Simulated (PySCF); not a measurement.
# CH5GaN2 (SMILES [H]/N=[C](/N)[GaH2]): levels of theory compared

Aim: a comparison of 6 runs (HF/STO-3G, HF/3-21G, B3LYP/6-31G*, B3LYP/cc-pVDZ, PBE0/def2-SVP, B3LYP/6-311G**) of CH5GaN2. Input form: a Python script.

The results are computed with PySCF 2.14.0.

**1. The molecule**

CH5GaN2: 9 atoms, total charge 0, spin state singlet. SMILES: `[H]/N=[C](/N)[GaH2]`. The shape is that of a PBE0-D4/def2-TZVP optimisation. This is one conformer, not always the lowest.

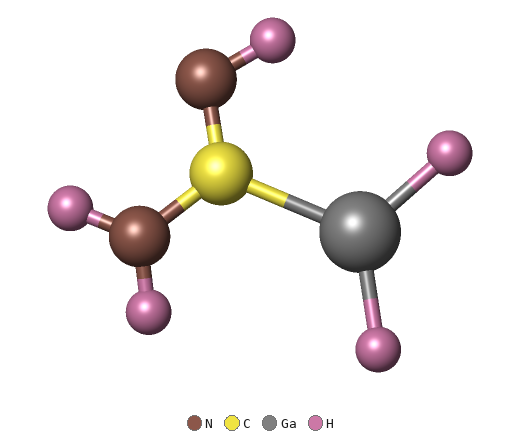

Viewed from a chosen angle; nitrogen brown, carbon yellow, gallium grey, hydrogen pink.

**2. Energy and gradient at HF/STO-3G (run 1)**

The input, geometry.xyz:

```xyz
9
CH5GaN2
N     -0.235900     0.505800    -1.598300
C      0.147300     0.250700    -0.403900
N      1.293000     0.827100     0.065600
Ga    -0.835500    -1.007100     0.790500
H     -1.068100    -0.023100    -1.839200
H      1.474700     0.850900     1.051500
H      1.707400     1.555900    -0.497300
H     -2.048700    -1.751300     0.133000
H     -0.434100    -1.209000     2.298100
```

The input, run.py:

```python
# N=[C](N)[GaH2]
from pyscf import gto

mol = gto.M(
    atom='geometry.xyz',
    basis='sto-3g',
    charge=0,
    max_memory=1860,
    spin=0,
    verbose=4,
)

hf = mol.RHF()
hf.conv_tol = 1e-10
hf.kernel()
if not hf.converged:
    hf = hf.newton().run(hf.mo_coeff, hf.mo_occ)

energy = hf.e_tot
print('E = %.10f Eh' % energy)
grad = hf.nuc_grad_method().kernel()
hf.analyze()
```

Run with:

```bash
$ OMP_NUM_THREADS=1 python run.py
```

The program printed:

```text
PySCF version 2.14.0

[... 132 lines left out ...]
Nuclear Repulsion Energy =             237.389059473691361
[... 7 lines left out ...]
MO #2   energy= -46.65209791778    occ= 2
[... 5 lines left out ...]
MO #8   energy= -11.0541986261407  occ= 2
[... 5 lines left out ...]
MO #14  energy= -1.05757900848535  occ= 2
[... 5 lines left out ...]
MO #20  energy= -0.450914151972442 occ= 2
[... 5 lines left out ...]
MO #26  energy= -0.275479915773206 occ= 2
[... 5 lines left out ...]
MO #32  energy= 0.505931992249671  occ= 0
[... 5 lines left out ...]
MO #38  energy= 1.04637424567723   occ= 0
[... 50 lines left out ...]
Dipole moment(X, Y, Z, Debye): -0.31187, -0.50080,  2.38642
```

Wall time 3 s (1 thread of Intel Xeon at 2.70GHz, shared host); peak memory 0.12 GiB.

**3. Energy and forces at HF/3-21G (run 2)**

The input, input.xyz:

```xyz
9
CH5GaN2
N     -0.235900     0.505800    -1.598300
C      0.147300     0.250700    -0.403900
N      1.293000     0.827100     0.065600
Ga    -0.835500    -1.007100     0.790500
H     -1.068100    -0.023100    -1.839200
H      1.474700     0.850900     1.051500
H      1.707400     1.555900    -0.497300
H     -2.048700    -1.751300     0.133000
H     -0.434100    -1.209000     2.298100
```

The input, job.py:

```python
# N=[C](N)[GaH2]
import pyscf.grad
from pyscf import gto, scf

system = gto.M(
    atom='input.xyz',
    charge=0,
    verbose=4,
    basis='3-21g',
    max_memory=1860,
)

mf = scf.RHF(system)
mf.conv_tol = 1e-10
mf.kernel()
if not mf.converged:
    mf = mf.newton().run(mf.mo_coeff, mf.mo_occ)

etot = mf.e_tot
print('E(%s) = %.9f' % ('HF', etot))
grad = mf.Gradients().kernel()
mf.analyze()
```

Run with:

```bash
$ OMP_NUM_THREADS=1 python job.py
```

The program printed:

```text
PySCF version 2.14.0

[... 81 lines left out ...]
Total Energy =                       -2062.635011868720539
[... 9 lines left out ...]
MO #3   energy= -42.2476872748491  occ= 2
[... 7 lines left out ...]
MO #11  energy= -4.44024246208121  occ= 2
[... 7 lines left out ...]
MO #19  energy= -1.11606465821685  occ= 2
[... 7 lines left out ...]
MO #27  energy= -0.351523748485874 occ= 2
[... 7 lines left out ...]
MO #35  energy= 0.30468871208672   occ= 0
[... 7 lines left out ...]
MO #43  energy= 1.04006015715341   occ= 0
[... 7 lines left out ...]
MO #51  energy= 1.46186073257029   occ= 0
[... 7 lines left out ...]
MO #59  energy= 2.93685525654308   occ= 0
[... 71 lines left out ...]
Dipole moment(X, Y, Z, Debye): -0.20394, -0.38512,  2.62198
```

Wall time 3.3 s (1 thread of Intel Xeon at 2.70GHz, shared host); peak memory 0.13 GiB.

Run 3 isn't shown in full; the table further down has it.

**4. Energy and gradient at B3LYP/cc-pVDZ (run 4)**

Changes to input.xyz since step 3:

```diff
@@ -1,3 +1,3 @@
 9
-CH5GaN2
+
 N     -0.235900     0.505800    -1.598300
```

The input, calc.py:

```python
# N=[C](N)[GaH2]
from pyscf import gto, dft

mol = gto.M(
    atom='input.xyz',
    charge=0,
    max_memory=1860,
    verbose=4,
    basis='cc-pvdz',
)

mf = dft.RKS(mol, xc='b3lyp')
mf.conv_tol = 1e-10
mf.grids.level = 5
mf.kernel()
if not mf.converged:
    mf = mf.newton().run(mf.mo_coeff, mf.mo_occ)

e_final = mf.e_tot
print('E = %.10f Eh' % e_final)
grad = mf.nuc_grad_method().kernel()
mf.analyze()
```

Run with:

```bash
$ OMP_NUM_THREADS=1 python calc.py
```

The program printed:

```text
PySCF version 2.14.0

[... 97 lines left out ...]
Two-electron Energy =                 1045.834250158846771
[... 13 lines left out ...]
MO #10  energy= -3.81455001212782  occ= 2
[... 11 lines left out ...]
MO #22  energy= -0.457845339750416 occ= 2
[... 11 lines left out ...]
MO #34  energy= 0.0996146301370127 occ= 0
[... 11 lines left out ...]
MO #46  energy= 0.469953213186211  occ= 0
[... 11 lines left out ...]
MO #58  energy= 0.846790557802964  occ= 0
[... 11 lines left out ...]
MO #70  energy= 1.47432212965382   occ= 0
[... 11 lines left out ...]
MO #82  energy= 2.07314823001631   occ= 0
[... 11 lines left out ...]
MO #94  energy= 3.20260035885266   occ= 0
[... 106 lines left out ...]
Dipole moment(X, Y, Z, Debye):  0.45345,  0.05079,  2.02070
```

Wall time 42 s (1 thread of Intel Xeon at 2.70GHz, shared host); peak memory 0.93 GiB.

Run 5 isn't shown in full; the table further down has it.

**5. Energy and gradient at B3LYP/6-311G(d,p) (run 6)**

The input, input.py:

```python
import pyscf.grad
from pyscf import gto, dft

system = gto.M(
    atom='''
N   -0.235900   0.505800  -1.598300
C    0.147300   0.250700  -0.403900
N    1.293000   0.827100   0.065600
Ga  -0.835500  -1.007100   0.790500
H   -1.068100  -0.023100  -1.839200
H    1.474700   0.850900   1.051500
H    1.707400   1.555900  -0.497300
H   -2.048700  -1.751300   0.133000
H   -0.434100  -1.209000   2.298100
''',
    charge=0,
    verbose=3,
    max_memory=1860,
    basis='6-311g**',
    spin=0,
)

calc0 = dft.RKS(system)
calc0.xc = 'b3lyp'
calc0.conv_tol = 1e-10
calc0.grids.level = 5
calc0.kernel()
if not calc0.converged:
    calc0 = calc0.newton().run(calc0.mo_coeff, calc0.mo_occ)

e_final = calc0.e_tot
print(f'total energy: {e_final:.8f} hartree')
grad = calc0.Gradients().kernel()
dip = calc0.dip_moment()
pop, q = calc0.mulliken_pop()
```

Run with:

```bash
$ OMP_NUM_THREADS=1 python input.py
```

The program printed:

```text
converged SCF energy = -2075.49695629518
total energy: -2075.49695630 hartree
[... 8 lines left out ...]
Dipole moment(X, Y, Z, Debye):  0.37223, -0.02504,  2.14960
[... 138 lines left out ...]
charge of    8H =     -0.14836
```

It took 62 s on 1 thread of Intel Xeon at 2.70GHz, shared host; peak memory 1.4 GiB.

**6. Overview of the runs**

```csv
run,level,integration grid,energy (Eh),dipole moment (D),HOMO energy (eV),LUMO energy (eV),wall time
1,HF/STO-3G,–,-2048.587340,2.46,-7.06,3.98,3 s
2,HF/3-21G,–,-2062.635012,2.66,-9.23,0.78,3.3 s
3,B3LYP/6-31G* (spherical functions),5,-2075.197764,2.15,-6.27,-2.18,43 s
4,B3LYP/cc-pVDZ,5,-2075.460647,2.07,-6.25,-2.14,42 s
5,PBE0/def2-SVP,5,-2074.651585,2.18,-6.54,-1.92,39 s
6,B3LYP/6-311G**,5,-2075.496956,2.18,-6.43,-2.25,62 s
```

**7. Summary of results**

```
                       quantity           value
            run 6: total energy  -2075.49696 Eh
           run 6: dipole moment          2.18 D
             run 6: HOMO energy        -6.43 eV
             run 6: LUMO energy        -2.25 eV
           run 6: HOMO–LUMO gap         4.19 eV
run 6: largest force on an atom      0.378 eV/Å
```

**Reading.** The dipole moment (its size) runs from 2.07 D (B3LYP/cc-pVDZ) to 2.66 D (HF/3-21G). The two ends differ in method and basis. The HOMO–LUMO gap runs from 4.08 eV (B3LYP/6-31G*) to 11.04 eV (HF/STO-3G). Totals of different functionals can't be ranked against each other. In run 1 the basis is minimal, so the values are rough. All runs together took 3.2 min, the longest 62 s.
